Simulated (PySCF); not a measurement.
**Atomic calculation for O⁺**

O⁺, configuration 1s2 2s2 2p2 3s1, multiplicity 4. Computed at this level: unrestricted HSE06, def2-TZVPPD, non-relativistic, point nucleus (PySCF).

### Input
```python
from pyscf import gto, scf, dft, mp, cc
import basis_set_exchange as bse
mol = gto.M(atom="O 0 0 0", charge=1, spin=3, symmetry="D2h",
            basis=gto.basis.parse(bse.get_basis("def2-TZVPPD", elements=["O"], fmt="nwchem")))
mf = dft.UKS(mol, xc="HSE06")
mf.irrep_nelec = {'Ag': (3, 2), 'B1u': (1, 0), 'B2u': (1, 0)}
mf.kernel()
```

The script is an equivalent of what the driver set up; the driver started from orbitals of its own, so the log can be shorter than this script's would be, and it computed the properties (radii, ⟨L²⟩, response) afterwards. It held the occupations shell by shell, which the script's counts by irreducible representation don't always enforce.

Hardware: 1 CPU thread, shared host.

### Log (extracts)
```
damping factor = 0
level_shift factor = 0
DIIS = <class 'pyscf.scf.diis.CDIIS'>
diis_start_cycle = 1
diis_space = 10
diis_damp = 0
SCF conv_tol = 1e-09
SCF conv_tol_grad = None
number electrons alpha = 5  beta = 2
XC functionals = HSE06
    J. Heyd, G. E. Scuseria, and M. Ernzerhof.,  J. Chem. Phys. 118, 8207 (2003)
    J. Heyd, G. E. Scuseria, and M. Ernzerhof.,  J. Chem. Phys. 124, 219906 (2006)
    A. V. Krukau, O. A. Vydrov, A. F. Izmaylov, and G. E. Scuseria.,  J. Chem. Phys. 125, 224106 (2006)
cycle= 1 E= -73.67069853562  delta_E= -0.00367  |g|= 0.0114  |ddm|= 0.135
cycle= 2 E= -73.670751117666  delta_E= -5.26e-05  |g|= 0.00162  |ddm|= 0.0285
cycle= 3 E= -73.6707529381078  delta_E= -1.82e-06  |g|= 0.000238  |ddm|= 0.00685
cycle= 4 E= -73.6707529850301  delta_E= -4.69e-08  |g|= 4.21e-05  |ddm|= 0.000511
cycle= 5 E= -73.6707529909701  delta_E= -5.94e-09  |g|= 5.1e-06  |ddm|= 0.000267
cycle= 6 E= -73.6707529910685  delta_E= -9.84e-11  |g|= 1.63e-07  |ddm|= 3.62e-05
converged SCF energy = -73.6707529910685  <S^2> = 3.7515828  2S+1 = 4.0007913
```

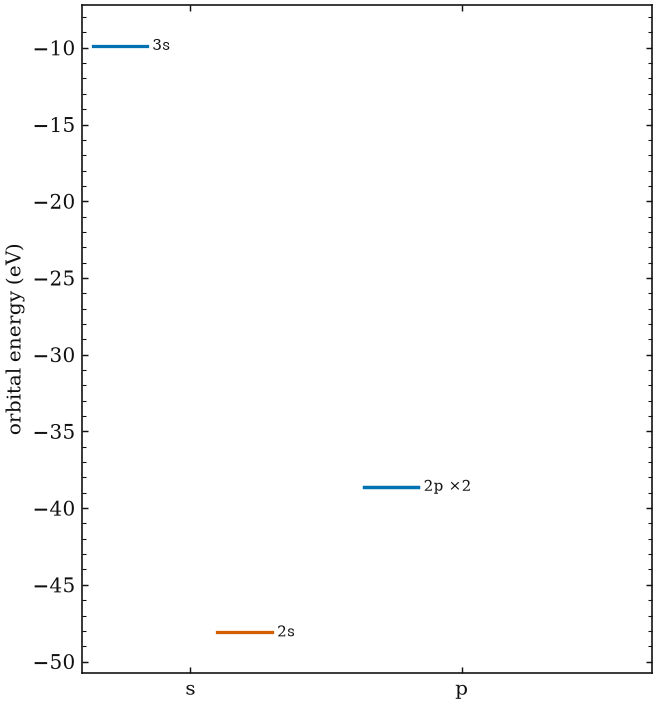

Orbital energies of the mean field, from the top down to −48.1 eV, by angular momentum, α spin at the left of each column and β at the right; ×n counts the orbitals under one label. Empty levels that the record names by l alone aren't drawn. The highest filled orbital is 3s α at −9.88 eV, the lowest empty one p α at −33.2 eV.

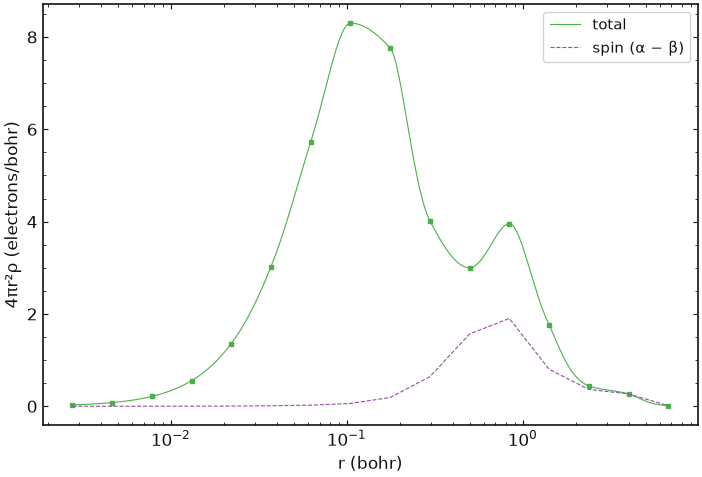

Spherically averaged radial density 4πr²ρ of the mean field and its spin part; markers are the stored points, which are sparse, and the line is a monotone interpolation between them. The largest stored value is 8.30 electrons/bohr at r = 0.10 bohr. Root-mean-square radii of the shells: 1s 0.231, 2p 1.12, 2s 1.13, 3s 3.60 bohr.

### Key numbers

| quantity | value |
| --- | --- |
| outcome | converged |
| total energy | −73.670753 hartree |
| kinetic energy | 73.571817 hartree |
| ⟨S²⟩ | 3.752 |
| ⟨L²⟩ | 2.01 |
| SCF iterations | 6 |
| CPU time | 2.8 s (integrals apart) |

### Remarks

The driver held the occupations shell by shell, and empty p levels lie below the filled 3s. This is not the ground configuration of the species. Caveats: unstable response matrix: no polarizability.
